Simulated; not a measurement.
# Si2N2H8: molecular dynamics (part 1 of 3)

System: Si2N2H8.
Method: RKS LDA/def2-SVP.

One setting was made poor on purpose. It belongs to a series of runs on one base structure; here: dynamics from the start. Figures and captions count atoms from 1; the log counts them from 0 in places.

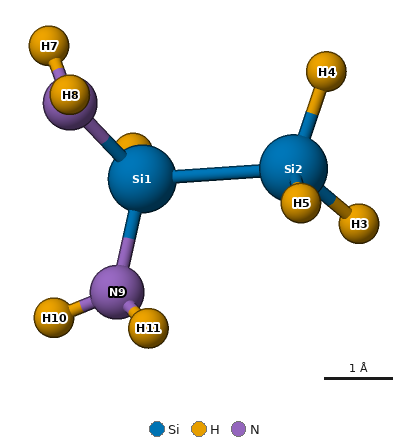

*The input geometry (ball-and-stick view, seen on its broad side; atoms are numbered from 1 in the order of the input).*

The input:
```yaml
crystal:
  periodic: [false, false, false]
  atoms:
    - { symbol: Si, position_ang: [0.023523, 0.00794, -0.094502] }
    - { symbol: Si, position_ang: [0.029998, 0.095468, 2.244083] }
    - { symbol: H, position_ang: [-1.324976, -0.132922, 2.86892] }
    - { symbol: H, position_ang: [0.9859, -0.913044, 2.832448] }
    - { symbol: H, position_ang: [0.500937, 1.462448, 2.692675] }
    - { symbol: "N", position_ang: [1.603284, 0.017179, -0.797889] }
    - { symbol: H, position_ang: [2.009318, -0.851003, -1.156934] }
    - { symbol: H, position_ang: [2.322967, 0.687952, -0.514306] }
    - { symbol: "N", position_ang: [-0.989152, 1.332553, -0.529925] }
    - { symbol: H, position_ang: [-1.179004, 1.558068, -1.511668] }
    - { symbol: H, position_ang: [-1.04167, 2.160534, 0.068726] }
    - { symbol: H, position_ang: [-0.551726, -1.295673, -0.588328] }
basis:
  gaussian: { orbitals: def2-SVP }
hamiltonian:
  xc: lda
md:
  timestep: 2.5
  n_steps: 40
  ensemble: nvt_langevin
  temperature: 100.0
  initial_velocities: maxwell_boltzmann
  seed: 203597
  friction: 0.05
```

Launch command:
```bash
dft run input.yaml --threads 4 --pin off --max-ram 5120MiB --backend cpu --events-out ev --progress --plain --runs-dir out
```

Log:
```
Engine: dft, aarch64-unknown-linux-gnu
Functional definition: SPW92
  exchange = slater_x
  correlation = pw_c
1200 factors; their error is unknown
mean field evaluation 1: about -18755.9079 eV, gradient 8.4e1 eV
mean field evaluation 2: about -18692.0523 eV, gradient 1.7e2 eV
mean field evaluation 4: about -18769.9682 eV, gradient 9.9e0 eV
mean field evaluation 8: about -18770.2855 eV, gradient 1.9e-1 eV
mean field evaluation 16: about -18770.1996 eV, gradient 1.6e-3 eV
mean field -18770.19963186 eV, -689.7921135727 hartree, gradient 2.3e-5 eV, S^2 0.000000; 0 other end points of the search recorded, 0 dependent functions left out
the calculation of the forces begins
reference -18770.19967219 eV, -689.7921150547 hartree; 25, 25 occupied and 79, 79 virtual orbitals, 1200 factors
md step     0: t =     0.00 fs  T =    91.7 K  F+E_penalty+E_count = -18770.19963186 eV  E_kin = 0.142186 eV  (29 SCF iters)
these checks for a lower state are left out or cut short: starts, cluster_reference, orbital_swaps, neighbouring_geometries, increment
1200 factors; their error is unknown
mean field -18770.14569216 eV, -689.7901313253 hartree, gradient 2.6e-5 eV, S^2 0.000000; 0 other end points of the search recorded, 0 dependent functions left out
[... from here on the field's lines of each further geometry are left out, up to the last ...]
md step     1: t =     2.50 fs  T =    84.8 K  F+E_penalty+E_count = -18770.14569216 eV  E_kin = 0.131511 eV  (28 SCF iters)
md step     2: t =     5.00 fs  T =    51.2 K  F+E_penalty+E_count = -18770.13603306 eV  E_kin = 0.079407 eV  (29 SCF iters)
md step     3: t =     7.50 fs  T =    58.1 K  F+E_penalty+E_count = -18770.12480748 eV  E_kin = 0.090064 eV  (29 SCF iters)
md step     4: t =    10.00 fs  T =    41.3 K  F+E_penalty+E_count = -18770.09156672 eV  E_kin = 0.064130 eV  (28 SCF iters)
md step     5: t =    12.50 fs  T =    39.7 K  F+E_penalty+E_count = -18770.09889897 eV  E_kin = 0.061586 eV  (28 SCF iters)
md step     6: t =    15.00 fs  T =    44.4 K  F+E_penalty+E_count = -18770.12046584 eV  E_kin = 0.068849 eV  (29 SCF iters)
md step     7: t =    17.50 fs  T =    47.1 K  F+E_penalty+E_count = -18770.10894663 eV  E_kin = 0.073076 eV  (29 SCF iters)
md step     8: t =    20.00 fs  T =    66.0 K  F+E_penalty+E_count = -18770.13278676 eV  E_kin = 0.102314 eV  (28 SCF iters)
md step     9: t =    22.50 fs  T =    85.8 K  F+E_penalty+E_count = -18770.13922666 eV  E_kin = 0.133075 eV  (29 SCF iters)
md step    10: t =    25.00 fs  T =    74.7 K  F+E_penalty+E_count = -18770.12342449 eV  E_kin = 0.115911 eV  (28 SCF iters)
md step    11: t =    27.50 fs  T =    62.2 K  F+E_penalty+E_count = -18770.12760236 eV  E_kin = 0.096505 eV  (30 SCF iters)
md step    12: t =    30.00 fs  T =    67.2 K  F+E_penalty+E_count = -18770.13083427 eV  E_kin = 0.104284 eV  (29 SCF iters)
md step    13: t =    32.50 fs  T =    81.3 K  F+E_penalty+E_count = -18770.12390842 eV  E_kin = 0.126035 eV  (28 SCF iters)
md step    14: t =    35.00 fs  T =    72.8 K  F+E_penalty+E_count = -18770.11855502 eV  E_kin = 0.112866 eV  (30 SCF iters)
md step    15: t =    37.50 fs  T =    71.2 K  F+E_penalty+E_count = -18770.12433173 eV  E_kin = 0.110411 eV  (29 SCF iters)
md step    16: t =    40.00 fs  T =    61.7 K  F+E_penalty+E_count = -18770.07711834 eV  E_kin = 0.095729 eV  (30 SCF iters)
md step    17: t =    42.50 fs  T =    63.8 K  F+E_penalty+E_count = -18770.07143826 eV  E_kin = 0.099022 eV  (30 SCF iters)
md step    18: t =    45.00 fs  T =    72.9 K  F+E_penalty+E_count = -18770.09720982 eV  E_kin = 0.113044 eV  (29 SCF iters)
md step    19: t =    47.50 fs  T =    64.3 K  F+E_penalty+E_count = -18770.01618284 eV  E_kin = 0.099673 eV  (30 SCF iters)
md step    20: t =    50.00 fs  T =    90.1 K  F+E_penalty+E_count = -18770.05862493 eV  E_kin = 0.139815 eV  (30 SCF iters)
md step    21: t =    52.50 fs  T =    90.2 K  F+E_penalty+E_count = -18770.04053484 eV  E_kin = 0.139865 eV  (30 SCF iters)
md step    22: t =    55.00 fs  T =    82.7 K  F+E_penalty+E_count = -18770.04223215 eV  E_kin = 0.128265 eV  (29 SCF iters)
md step    23: t =    57.50 fs  T =    90.0 K  F+E_penalty+E_count = -18770.04282166 eV  E_kin = 0.139557 eV  (30 SCF iters)
md step    24: t =    60.00 fs  T =   116.0 K  F+E_penalty+E_count = -18770.03363098 eV  E_kin = 0.179943 eV  (29 SCF iters)
md step    25: t =    62.50 fs  T =    97.1 K  F+E_penalty+E_count = -18770.04329621 eV  E_kin = 0.150679 eV  (29 SCF iters)
md step    26: t =    65.00 fs  T =   111.9 K  F+E_penalty+E_count = -18770.04333462 eV  E_kin = 0.173616 eV  (28 SCF iters)
md step    27: t =    67.50 fs  T =   104.6 K  F+E_penalty+E_count = -18770.01705633 eV  E_kin = 0.162295 eV  (30 SCF iters)
md step    28: t =    70.00 fs  T =   111.7 K  F+E_penalty+E_count = -18770.08001969 eV  E_kin = 0.173215 eV  (29 SCF iters)
md step    29: t =    72.50 fs  T =   114.4 K  F+E_penalty+E_count = -18770.06099939 eV  E_kin = 0.177497 eV  (29 SCF iters)
md step    30: t =    75.00 fs  T =    97.0 K  F+E_penalty+E_count = -18770.06618702 eV  E_kin = 0.150474 eV  (29 SCF iters)
md step    31: t =    77.50 fs  T =   104.9 K  F+E_penalty+E_count = -18770.08987788 eV  E_kin = 0.162664 eV  (28 SCF iters)
md step    32: t =    80.00 fs  T =    79.0 K  F+E_penalty+E_count = -18770.03098944 eV  E_kin = 0.122518 eV  (28 SCF iters)
md step    33: t =    82.50 fs  T =    77.3 K  F+E_penalty+E_count = -18770.02482677 eV  E_kin = 0.119935 eV  (28 SCF iters)
md step    34: t =    85.00 fs  T =    98.5 K  F+E_penalty+E_count = -18770.06375368 eV  E_kin = 0.152815 eV  (28 SCF iters)
md step    35: t =    87.50 fs  T =    70.2 K  F+E_penalty+E_count = -18770.05708393 eV  E_kin = 0.108890 eV  (28 SCF iters)
md step    36: t =    90.00 fs  T =    62.7 K  F+E_penalty+E_count = -18770.07203371 eV  E_kin = 0.097244 eV  (29 SCF iters)
md step    37: t =    92.50 fs  T =    87.5 K  F+E_penalty+E_count = -18770.08705541 eV  E_kin = 0.135653 eV  (28 SCF iters)
md step    38: t =    95.00 fs  T =   118.3 K  F+E_penalty+E_count = -18770.10208844 eV  E_kin = 0.183490 eV  (28 SCF iters)
md step    39: t =    97.50 fs  T =    86.7 K  F+E_penalty+E_count = -18770.09239410 eV  E_kin = 0.134509 eV  (29 SCF iters)
the calculation of the forces begins
reference -18770.10504390 eV, -689.7886375293 hartree; 25, 25 occupied and 79, 79 virtual orbitals, 1200 factors
1200 factors; their error is unknown
mean field -18770.10500365 eV, -689.7886360502 hartree, gradient 2.4e-5 eV, S^2 0.000000; 1 other end points of the search recorded, 0 dependent functions left out
the calculation of the forces begins
reference -18770.10504390 eV, -689.7886375293 hartree; 25, 25 occupied and 79, 79 virtual orbitals, 1200 factors
md step    40: t =   100.00 fs  T =    74.1 K  F+E_penalty+E_count = -18770.10500365 eV  E_kin = 0.114936 eV  (30 SCF iters)
```

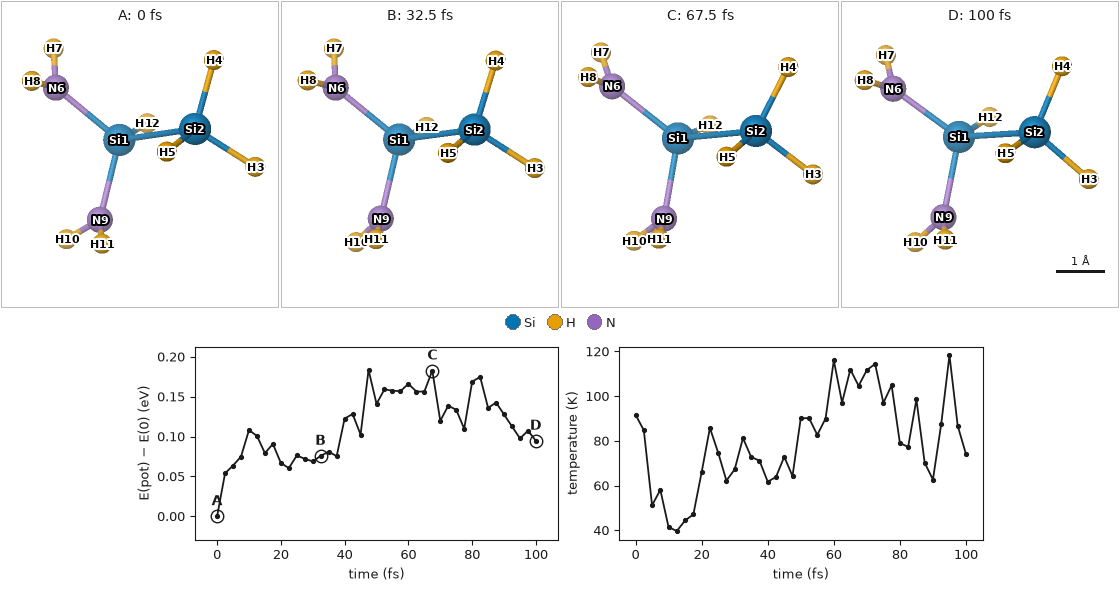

*Frames of the molecular dynamics (ball-and-stick, seen at a tilt) above the curves, on which the letters mark them.*

The trajectory kept here has 41 frames over 100 fs. The temperature starts at 92 K, ranges from 40 to 118 K and averages 94 K over the second half. The potential energy ends 0.095 eV above its first value. After an unweighted best fit of the last frame on the first, the root-mean-square displacement is 0.17 Å.

```
Total energy: -18770.10504390 eV, -689.7886375293 hartree
Atom 0 at     0.052464    -0.048623    -0.092646 Å, force    -0.322144    -0.032911    -0.334693 eV/Å
Atom 1 at    -0.067015     0.051262     2.184370 Å, force    -0.085049     0.210160     0.560173 eV/Å
Atom 2 at    -1.507317    -0.027656     2.672440 Å, force     0.211758    -0.074069    -0.087492 eV/Å
Atom 3 at     0.726961    -1.050736     2.821780 Å, force     0.087664    -0.012949     0.218914 eV/Å
Atom 4 at     0.439572     1.410454     2.652969 Å, force     0.023697    -0.197899     0.022004 eV/Å
Atom 5 at     1.555136     0.005629    -0.907901 Å, force     1.077251    -0.111001    -0.318113 eV/Å
Atom 6 at     1.881016    -0.804741    -1.462991 Å, force    -0.154902     0.356853     0.313152 eV/Å
Atom 7 at     2.329052     0.668107    -0.711719 Å, force    -0.515846    -0.323069    -0.077476 eV/Å
Atom 8 at    -1.000963     1.270809    -0.420966 Å, force    -0.223590     0.001306    -0.256532 eV/Å
Atom 9 at    -1.343911     1.519246    -1.351523 Å, force     0.023483    -0.028259    -0.144837 eV/Å
Atom 10 at    -1.023020     2.078996     0.199769 Å, force    -0.008157     0.099726     0.189606 eV/Å
Atom 11 at    -0.478699    -1.394295    -0.532548 Å, force    -0.114163     0.112111    -0.084706 eV/Å
Dipole moment:     0.239943     0.221129    -0.355955 e Å
```

Trajectory as extended XYZ (Å, eV, eV/Å), 38 of the 41 frames kept, from step=0 to step=40:
```
12
Properties=species:S:1:pos:R:3:forces:R:3 step=0 time_fs=0.0 energy=-18770.19963 temperature=91.7
Si    0.0235    0.0079   -0.0945   -0.0038   0.0065   0.0151
Si    0.0300    0.0955    2.2441   -0.0039   0.0025  -0.0136
H    -1.3250   -0.1329    2.8689   -0.0012  -0.0002   0.0036
H     0.9859   -0.9130    2.8324    0.0027  -0.0013   0.0018
H     0.5009    1.4624    2.6927    0.0019  -0.0032   0.0033
N     1.6033    0.0172   -0.7979    0.0104   0.0026  -0.0039
H     2.0093   -0.8510   -1.1569   -0.0015  -0.0046   0.0006
H     2.3230    0.6880   -0.5143   -0.0024   0.0032  -0.0008
N    -0.9892    1.3326   -0.5299    0.0038  -0.0039  -0.0103
H    -1.1790    1.5581   -1.5117   -0.0013   0.0009   0.0016
H    -1.0417    2.1605    0.0687   -0.0020   0.0050   0.0039
H    -0.5517   -1.2957   -0.5883   -0.0026  -0.0075  -0.0014
12
Properties=species:S:1:pos:R:3:forces:R:3 step=1 time_fs=2.5 energy=-18770.14569 temperature=84.8
Si    0.0290    0.0122   -0.0968   -0.3120  -0.2706   0.2792
Si    0.0281    0.0923    2.2422    0.7157  -0.4349  -0.1347
H    -1.2893   -0.1417    2.8828   -0.3948  -0.0579   0.1878
H     1.0333   -0.9121    2.8307   -0.3125   0.2519  -0.1649
H     0.5187    1.4429    2.6618    0.0446   0.2752   0.1190
N     1.5982    0.0143   -0.7913   -0.7023  -0.7938  -0.4439
H     2.0285   -0.8327   -1.1673   -0.0248  -0.0472  -0.0031
H     2.2665    0.6959   -0.5146    1.0406   0.9532   0.3428
N    -0.9901    1.3249   -0.5244   -0.1953   0.8158   0.1161
H    -1.1759    1.5329   -1.5142   -0.0111   0.0002   0.1171
H    -1.0848    2.1776    0.0652    0.1271  -0.6445  -0.3779
H    -0.5687   -1.2846   -0.5777    0.0248  -0.0473  -0.0374
12
Properties=species:S:1:pos:R:3:forces:R:3 step=2 time_fs=5.0 energy=-18770.13603 temperature=51.2
Si    0.0335    0.0153   -0.0965   -0.6675  -0.5570   0.4115
Si    0.0281    0.0843    2.2415    0.8201  -0.1074  -0.1818
H    -1.2756   -0.1542    2.9022   -0.4279  -0.0444   0.2077
H     1.0498   -0.8920    2.8182   -0.2231   0.1057  -0.0939
H     0.5426    1.4461    2.6396   -0.0677   0.1121   0.0954
N     1.5929    0.0052   -0.7887    1.1154   1.0638   0.1684
H     2.0536   -0.8221   -1.1725   -0.0379  -0.0490   0.0211
H     2.2743    0.7469   -0.4891   -0.5528  -0.8076  -0.3784
N    -0.9932    1.3210   -0.5172   -0.1232   0.0728  -0.8016
H    -1.1710    1.5118   -1.5169   -0.0053  -0.0426   0.2870
H    -1.1139    2.1626    0.0380    0.0641   0.2090   0.2854
H    -0.5879   -1.2815   -0.5731    0.1057   0.0445  -0.0208
12
Properties=species:S:1:pos:R:3:forces:R:3 step=3 time_fs=7.5 energy=-18770.12481 temperature=58.1
Si    0.0364    0.0169   -0.0940   -0.9000  -0.6508   0.4222
Si    0.0295    0.0737    2.2432    0.2472   0.6320  -0.0944
H    -1.2910   -0.1414    2.9341   -0.0383  -0.0039  -0.0073
H     1.0398   -0.8691    2.8038    0.1398  -0.2747   0.1411
H     0.5562    1.4643    2.6331   -0.2034  -0.2648  -0.0086
N     1.5928   -0.0005   -0.7869    1.1270   0.2930  -0.2113
H     2.0806   -0.8265   -1.1776   -0.3849   0.3993   0.2513
H     2.2534    0.7435   -0.4951   -0.1748  -0.4160  -0.2256
N    -0.9971    1.3203   -0.5140    0.0630   0.0174  -0.0526
H    -1.1687    1.4930   -1.5002   -0.1590   0.1001  -0.4476
H    -1.1319    2.1699    0.0305    0.1098   0.0958   0.2471
H    -0.6105   -1.2722   -0.5700    0.1736   0.0727  -0.0143
12
Properties=species:S:1:pos:R:3:forces:R:3 step=4 time_fs=10.0 energy=-18770.09157 temperature=41.3
Si    0.0379    0.0171   -0.0897   -0.8753  -0.5752   0.3388
Si    0.0306    0.0648    2.2461   -0.2378   0.9904  -0.0108
H    -1.3045   -0.1116    2.9647    0.2403  -0.0211  -0.1892
H     1.0278   -0.8616    2.8072    0.3634  -0.4996   0.2820
H     0.5542    1.4667    2.6299   -0.1961  -0.3611  -0.0481
N     1.5965   -0.0059   -0.7868    0.1149  -0.2905  -0.3420
H     2.0920   -0.8213   -1.1692   -0.2755   0.1249   0.1260
H     2.2257    0.7332   -0.5141    0.6374   0.4939   0.1089
N    -0.9978    1.3210   -0.5114   -0.0413   0.8246   0.4211
H    -1.1690    1.4808   -1.5026   -0.1536   0.1238  -0.3197
H    -1.1429    2.1937    0.0406    0.2693  -0.7586  -0.3344
H    -0.6235   -1.2521   -0.5766    0.1543  -0.0514  -0.0326
12
Properties=species:S:1:pos:R:3:forces:R:3 step=5 time_fs=12.5 energy=-18770.09890 temperature=39.7
Si    0.0368    0.0155   -0.0843   -0.7153  -0.4822   0.1705
Si    0.0315    0.0610    2.2470   -0.1805   0.6328   0.0776
H    -1.2984   -0.0897    2.9772    0.2019  -0.0673  -0.1945
H     1.0320   -0.8738    2.8211    0.2036  -0.3476   0.1830
H     0.5442    1.4479    2.6218   -0.0623  -0.1061   0.0058
N     1.5986   -0.0158   -0.7865    0.5664   1.3925   0.3513
H     2.0846   -0.8270   -1.1536    0.0794  -0.3076  -0.0821
H     2.2371    0.7678   -0.5217   -0.2787  -0.7221  -0.3052
N    -0.9955    1.3238   -0.5060   -0.0386   0.1082  -1.1769
H    -1.1639    1.4766   -1.5286    0.0368  -0.0118   0.8627
H    -1.1306    2.1775    0.0345    0.1118   0.0909   0.1262
H    -0.6179   -1.2352   -0.6026    0.0754  -0.1798  -0.0185
```

Run time: the LDA/def2-SVP dynamics run behind this (12 atoms in its input) took 23 s of wall time on 4 threads of Arm Neoverse V2, with a peak memory of 0.14 GiB. The host was shared, so the time is rough. The program was a development build.
